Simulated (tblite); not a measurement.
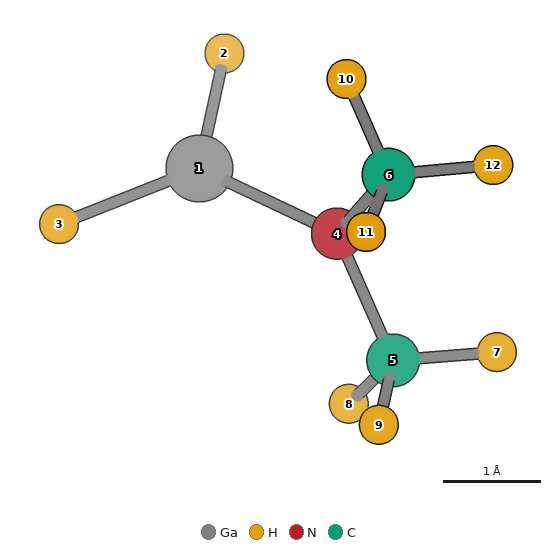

*The starting structure (ball-and-stick view, seen at a tilt; atoms are numbered from 1 in the order of the input). Sticks mark near contacts.*

Bond lengths as drawn: C–H 1.09 to 1.10 Å, C–N 1.46 Å, Ga–H 1.56 to 1.57 Å and Ga–N 1.85 Å.

## Saddle-point search, with input and output: C2H8GaN

C2H8GaN (GaH2(NMe2)), SMILES [H][Ga]([H])[N](C)C, computed with GFN2-xTB saddle search (eigenvector following) and harmonic vibrations, gas phase (tblite 0.8.0).

Log
```
step      E/eV     max force
  0    -338.61904   0.0626
  1    -338.62421   0.1375
  2    -338.61957   0.0566
  3    -338.62237   0.0506
  4    -338.62236   0.1280
  5    -338.62260   0.0442
  6    -338.62260   0.0403
  7    -338.62192   0.0688
  8    -338.62133   0.0658
  9    -338.61902   0.0797
 10    -338.61500   0.2535
 11    -338.61940   0.0300
 12    -338.61912   0.0201
 13    -338.61916   0.0024
lowest wavenumbers (cm-1): -159.5 112.1 149.6 240.6 285.1 297.2
```

Trajectory as extended XYZ (Å, eV, eV/Å), 9 of the 12 frames kept, from step=0 to step=13
```
12
Properties=species:S:1:pos:R:3:forces:R:3 step=0 energy=-338.61904
Ga    0.9863    1.6270    0.0125    0.0040  -0.0040   0.0200
H     0.6237    2.7848   -0.9745    0.0330  -0.0350  -0.0400
H     2.1683    1.8708    1.0196   -0.0230   0.0200   0.0410
N    -0.0283    0.0829   -0.0419   -0.0180   0.0040  -0.0080
C    -0.9361   -0.3364    1.0208   -0.0020  -0.0030  -0.0120
C     0.1462   -0.9717   -1.0351   -0.0050   0.0040   0.0020
H    -1.9400   -0.5161    0.6159    0.0030  -0.0190   0.0130
H    -1.0019    0.4549    1.7722    0.0120   0.0070   0.0110
H    -0.6002   -1.2585    1.5102    0.0240   0.0050   0.0060
H     0.8085   -0.6123   -1.8274   -0.0130   0.0140  -0.0160
H     0.5892   -1.8741   -0.5931   -0.0050   0.0070  -0.0060
H    -0.8156   -1.2513   -1.4792   -0.0100  -0.0010  -0.0110
12
Properties=species:S:1:pos:R:3:forces:R:3 step=1 energy=-338.62421
Ga    1.0187    1.6029    0.0368   -0.0300  -0.0250   0.0050
H     0.6456    2.7565   -0.9461    0.0400  -0.0080  -0.0370
H     2.2198    1.8535    1.0326   -0.0180   0.0020   0.0350
N    -0.1050    0.1238   -0.0914   -0.0080  -0.1130   0.0520
C    -0.9477   -0.3312    1.0127   -0.0340  -0.0250  -0.0190
C     0.1314   -0.9598   -1.0438   -0.0280   0.0190   0.0070
H    -1.9438   -0.6039    0.6322    0.1220   0.0080   0.0590
H    -1.0598    0.4845    1.7349   -0.0080  -0.0480  -0.0250
H    -0.5327   -1.2086    1.5335   -0.0220   0.1180  -0.0670
H     0.7834   -0.5957   -1.8429   -0.0240   0.0090  -0.0160
H     0.6072   -1.8327   -0.5738   -0.0150   0.0580  -0.0150
H    -0.8171   -1.2893   -1.4847    0.0260   0.0030   0.0210
12
Properties=species:S:1:pos:R:3:forces:R:3 step=3 energy=-338.62237
Ga    1.0115    1.6069    0.0341   -0.0050  -0.0100   0.0050
H     0.6288    2.7696   -0.9361    0.0370  -0.0170  -0.0300
H     2.2247    1.8482    1.0167   -0.0220   0.0050   0.0320
N    -0.0917    0.1158   -0.0833   -0.0080  -0.0340   0.0060
C    -0.9473   -0.3305    1.0121   -0.0070  -0.0080  -0.0070
C     0.1352   -0.9632   -1.0412   -0.0150   0.0120   0.0030
H    -1.9410   -0.5936    0.6271    0.0340  -0.0110   0.0200
H    -1.0571    0.4826    1.7356   -0.0050  -0.0080  -0.0050
H    -0.5432   -1.2097    1.5316    0.0090   0.0340  -0.0120
H     0.7942   -0.6030   -1.8361   -0.0190   0.0130  -0.0150
H     0.5996   -1.8417   -0.5727    0.0000   0.0260  -0.0100
H    -0.8137   -1.2815   -1.4877    0.0030  -0.0020   0.0110
12
Properties=species:S:1:pos:R:3:forces:R:3 step=4 energy=-338.62236
Ga    1.0267    1.5923    0.0479   -0.0080  -0.0040   0.0000
H     0.6331    2.7836   -0.8847    0.0350  -0.0180  -0.0130
H     2.2810    1.7998    0.9981   -0.0360  -0.0040   0.0100
N    -0.1302    0.1344   -0.1081    0.0080  -0.0630  -0.0040
C    -0.9621   -0.3222    1.0007   -0.0450  -0.0200   0.0460
C     0.1320   -0.9597   -1.0411   -0.0210  -0.0140  -0.0040
H    -1.9398   -0.6521    0.6189    0.1120   0.0190   0.0590
H    -1.1185    0.5115    1.6962   -0.0020  -0.0860  -0.0530
H    -0.5127   -1.1629    1.5526   -0.0430   0.1010  -0.0480
H     0.7560   -0.5858   -1.8592   -0.0330  -0.0150   0.0110
H     0.6475   -1.8067   -0.5627   -0.0350   0.0750  -0.0430
H    -0.8130   -1.3321   -1.4585    0.0680   0.0280   0.0380
12
Properties=species:S:1:pos:R:3:forces:R:3 step=7 energy=-338.62192
Ga    1.0261    1.5892    0.0519   -0.0020   0.0060  -0.0040
H     0.6179    2.8133   -0.8320    0.0290  -0.0230  -0.0060
H     2.2996    1.7632    0.9836   -0.0240   0.0010   0.0080
N    -0.1364    0.1364   -0.1239    0.0000  -0.0310   0.0050
C    -0.9620   -0.3132    0.9931   -0.0220  -0.0120   0.0250
C     0.1310   -0.9664   -1.0437   -0.0110  -0.0010  -0.0060
H    -1.9255   -0.6807    0.6158    0.0590   0.0100   0.0340
H    -1.1461    0.5338    1.6634   -0.0020  -0.0490  -0.0280
H    -0.4939   -1.1235    1.5713   -0.0240   0.0550  -0.0300
H     0.7483   -0.5997   -1.8693   -0.0210  -0.0020   0.0050
H     0.6533   -1.8032   -0.5584   -0.0110   0.0350  -0.0210
H    -0.8123   -1.3493   -1.4516    0.0280   0.0100   0.0190
12
Properties=species:S:1:pos:R:3:forces:R:3 step=8 energy=-338.62133
Ga    1.0307    1.5825    0.0556    0.0100   0.0070   0.0030
H     0.6166    2.8257   -0.7981    0.0230  -0.0180  -0.0020
H     2.3366    1.7248    0.9530   -0.0340   0.0010  -0.0030
N    -0.1523    0.1439   -0.1301    0.0010  -0.0290  -0.0020
C    -0.9743   -0.3094    0.9879   -0.0240  -0.0070   0.0280
C     0.1338   -0.9628   -1.0400   -0.0090  -0.0150  -0.0110
H    -1.9240   -0.7089    0.6087    0.0560   0.0130   0.0320
H    -1.1872    0.5437    1.6419    0.0050  -0.0510  -0.0300
H    -0.4898   -1.0968    1.5834   -0.0260   0.0450  -0.0240
H     0.7291   -0.5869   -1.8785   -0.0250  -0.0150   0.0180
H     0.6863   -1.7807   -0.5542   -0.0280   0.0470  -0.0310
H    -0.8054   -1.3751   -1.4298    0.0510   0.0210   0.0220
12
Properties=species:S:1:pos:R:3:forces:R:3 step=9 energy=-338.61902
Ga    1.0299    1.5802    0.0565    0.0220   0.0490  -0.0050
H     0.5825    2.8639   -0.7289    0.0350  -0.0630   0.0340
H     2.3803    1.6794    0.8996   -0.0500   0.0080  -0.0260
N    -0.1578    0.1454   -0.1389   -0.0050  -0.0040  -0.0080
C    -0.9826   -0.3015    0.9800   -0.0070  -0.0020   0.0240
C     0.1398   -0.9684   -1.0361   -0.0060   0.0260   0.0180
H    -1.9183   -0.7284    0.5997    0.0240   0.0070   0.0180
H    -1.2200    0.5601    1.6134    0.0070  -0.0360  -0.0250
H    -0.4888   -1.0652    1.5973   -0.0190   0.0260  -0.0170
H     0.7328   -0.5996   -1.8767    0.0140   0.0200  -0.0220
H     0.6952   -1.7755   -0.5428    0.0210  -0.0190   0.0160
H    -0.7929   -1.3903   -1.4231   -0.0350  -0.0130  -0.0070
12
Properties=species:S:1:pos:R:3:forces:R:3 step=11 energy=-338.61940
Ga    1.0320    1.5765    0.0581    0.0080   0.0180  -0.0020
H     0.5824    2.8689   -0.7015    0.0150  -0.0240   0.0100
H     2.3950    1.6595    0.8757   -0.0220   0.0040  -0.0080
N    -0.1656    0.1489   -0.1432   -0.0010  -0.0040  -0.0030
C    -0.9894   -0.2986    0.9764   -0.0030  -0.0010   0.0100
C     0.1425   -0.9671   -1.0337   -0.0030   0.0070   0.0060
H    -1.9186   -0.7387    0.5966    0.0110   0.0030   0.0080
H    -1.2386    0.5650    1.6012    0.0030  -0.0150  -0.0100
H    -0.4903   -1.0514    1.6017   -0.0070   0.0110  -0.0070
H     0.7233   -0.5940   -1.8820    0.0030   0.0050  -0.0060
H     0.7150   -1.7628   -0.5393    0.0040  -0.0020   0.0020
H    -0.7877   -1.4063   -1.4100   -0.0070  -0.0020  -0.0010
12
Properties=species:S:1:pos:R:3:forces:R:3 step=13 energy=-338.61916
Ga    1.0327    1.5747    0.0586    0.0000   0.0010   0.0000
H     0.5610    2.8856   -0.6487    0.0010  -0.0010   0.0020
H     2.4224    1.6356    0.8275   -0.0010   0.0000  -0.0010
N    -0.1687    0.1501   -0.1474    0.0000   0.0000   0.0000
C    -0.9971   -0.2935    0.9706    0.0000   0.0000   0.0000
C     0.1485   -0.9702   -1.0291    0.0000   0.0000   0.0000
H    -1.9204   -0.7431    0.5890    0.0000   0.0000   0.0000
H    -1.2560    0.5735    1.5855    0.0000   0.0000   0.0000
H    -0.4975   -1.0371    1.6056    0.0000   0.0000   0.0000
H     0.7277   -0.5986   -1.8796    0.0000   0.0000   0.0000
H     0.7263   -1.7588   -0.5291    0.0000   0.0000   0.0000
H    -0.7787   -1.4182   -1.4030    0.0000   0.0000   0.0000
```

This output came from the following input.

The input
```
{"job": {"xc": "GFN2-xTB", "basis": "xTB", "kind": "saddle"}, "charge": 0, "multiplicity": 1}
Ga     0.986255     1.627018     0.012489
H      0.623663     2.784750    -0.974482
H      2.168264     1.870834     1.019598
N     -0.028322     0.082892    -0.041906
C     -0.936058    -0.336361     1.020753
C      0.146211    -0.971691    -1.035103
H     -1.939984    -0.516116     0.615915
H     -1.001914     0.454938     1.772204
H     -0.600233    -1.258473     1.510232
H      0.808521    -0.612339    -1.827423
H      0.589200    -1.874111    -0.593058
H     -0.815603    -1.251340    -1.479220
```

The first line tells a small driver script what to run in tblite; the rest is the geometry in Å.

Launch command:
```bash
OMP_NUM_THREADS=1 python <driver script> task.json out
```

Summary

- outcome: converged
- total energy: −338.6192 eV
- point group: Cs
- hardware: 1 CPU thread, shared host
- wall time: 0.76 s
- peak memory: 0.19 GiB

Hardware: one thread of AMD EPYC 9R45. The machine was shared with other jobs.
